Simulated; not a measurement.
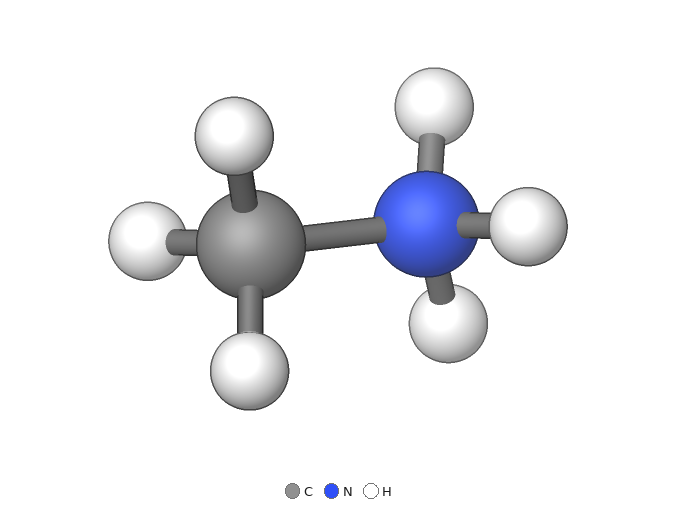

Simulated data, not a measurement (program: the program).

Rendered structure (ball-and-stick style). Every bond is drawn as one stick, whatever its order.

Charge +1, singlet.

Identify the structure.

It has 8 atoms: 1 carbon, 6 hydrogen and 1 nitrogen (CH6N(+)). This geometry has C3v symmetry. Coordination: 1 C tetrahedral; 1 N tetrahedral.

The PBE0-D4/def2-TZVP run behind this (8 atoms in its input) took 5.5 s of wall time on 2 threads of Arm Neoverse V1. The host was shared with other jobs. The program was a development build.
